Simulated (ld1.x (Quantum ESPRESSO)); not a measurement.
Pseudopotential generation, with input and output: S

System: sulfur (S, Z = 16), core [Ne], reference valence 3s2 3p4, valence charge 6.
Method: RRKJ potential, LDA (PZ), scalar-relativistic, made with ld1.x (Quantum ESPRESSO) 7.5.

**Input**
```
 &input
   title='S', zed=16., rel=1, dft='PZ', iswitch=3,
   config='[Ne] 3s2 3p4',
   nld=2, rlderiv=1.55, eminld=-3.0, emaxld=5.0, deld=0.02
 /
 &inputp
   pseudotype=2, tm=.false., lloc=1,
   nlcc=.true., new_core_ps=.true., rcore=0.90,
   file_pseudopw='S.UPF', file_wfcaegen='ae.wfc', file_wfcncgen='nc.wfc', file_beta='beta', file_chi='chi'
 /
2
3S  1  0   2.00   0.00  1.40  1.40  0.0
3P  2  1   4.00   0.00  1.20  1.20  0.0
 &test
   configts(1)='3s2 3p4'
 /
```

Launched with:
```bash
ld1.x < S.in > S.out
```

**The program's output**
```
     Program LD1 v.7.5
     --------------------------- All-electron run ----------------------------

     S
     scalar relativistic calculation

     atomic number is 16.00
     dft =PZ   lsd =0 sic =0 latt =0  beta=0.20 tr2=1.0E-14
     Exchange-correlation= PZ
                           (   1   1   0   0   0   0   0)
     mesh =1151 r(mesh) =  99.72449 a.u. xmin = -7.00 dx = 0.01250
     1 Ry =  13.60569312 eV, c = 137.03599908

     n l     nl                  e(Ry)          e(Ha)          e(eV)
     1 0     1S 1( 2.00)      -176.1918       -88.0959     -2397.2114
     2 0     2S 1( 2.00)       -15.4931        -7.7465      -210.7941
     2 1     2P 1( 6.00)       -11.5037        -5.7518      -156.5158
     3 0     3S 1( 2.00)        -1.2704        -0.6352       -17.2842
     3 1     3P 1( 4.00)        -0.5227        -0.2614        -7.1120

     final scf error:  4.6E-15 reached in  27 iterations

     Etot =    -795.661173 Ry,    -397.830586 Ha,  -10825.521747 eV

     Ekin =     798.026441 Ry,     399.013220 Ha,   10857.702854 eV
     Encl =   -1899.490147 Ry,    -949.745074 Ha,  -25843.880034 eV
     Eh   =     354.221890 Ry,     177.110945 Ha,    4819.434336 eV
     Exc  =     -48.419356 Ry,     -24.209678 Ha,    -658.778904 eV

     normalization and overlap integrals

     s(1S/1S) =  1.000000  <r> =   0.0972  <r2> =    0.0127  r(max) =   0.0633
     s(2S/2S) =  1.000000  <r> =   0.4810  <r2> =    0.2755  r(max) =   0.3877
     s(2P/2P) =  1.000000  <r> =   0.4434  <r2> =    0.2461  r(max) =   0.3254
     s(3S/3S) =  1.000000  <r> =   1.6939  <r2> =    3.3474  r(max) =   1.4048
     s(3P/3P) =  1.000000  <r> =   2.0725  <r2> =    5.1850  r(max) =   1.5919

     ------------------------ End of All-electron run ------------------------

     --------------------- Generating NC pseudopotential ---------------------

      Generating local pot.: lloc=1, matching radius rcloc =   1.2000

      Computing core charge for nlcc:

       r > 0.91 : true rho core
      Core charge pseudized with two Bessel functions
      Integrated core pseudo-charge :   4.56

      Wfc   3S  rcut= 1.387  Estimated cut-off energy=       63.99 Ry
     l=   0 Node at 0.25663801
      This function has    1 nodes for 0 < r <    1.387

 %%%%%%%%%%%%%%%%%%%%%%%%%%%%%%%%%%%%%%%%%%%%%%%%%%%%%%%%%%%%%%%%%%%%%%%%%%%%%%
     Error in routine compute_phi (1):
     phi has nodes before r_c
 %%%%%%%%%%%%%%%%%%%%%%%%%%%%%%%%%%%%%%%%%%%%%%%%%%%%%%%%%%%%%%%%%%%%%%%%%%%%%%

     stopping ...
```

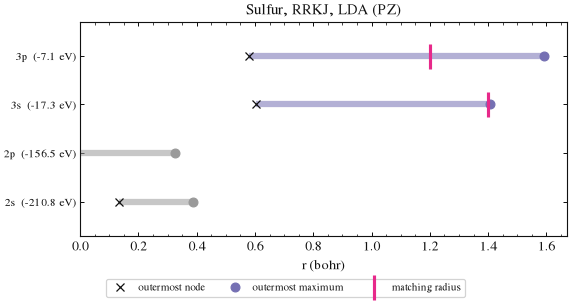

Outer shells of the all-electron reference atom: each bar runs from the outermost node (or the nucleus) to the outermost maximum of u(r); the tick is the radius chosen for the pseudo-wave. Shells without a tick have no pseudo-wave of their own. Levels, nodes and maxima are from ld1.x, scalar-relativistic.

- Radii against the shells: 3s: 1.40 bohr, between node and maximum; 3p: 1.20 bohr, between node and maximum.

**Outcome**

| quantity | value |
| --- | --- |
| outcome | ended with an error |
| hardware | 1 CPU thread, shared host |

**What went wrong**

The generator stopped with the message “compute_phi: phi has nodes before r_c”. In words: the RRKJ expansion in Bessel functions gave a pseudo-wave with a node inside its radius.

Timing: the calculation behind this lasted 0.08 s of wall time on one thread (processor not recorded).
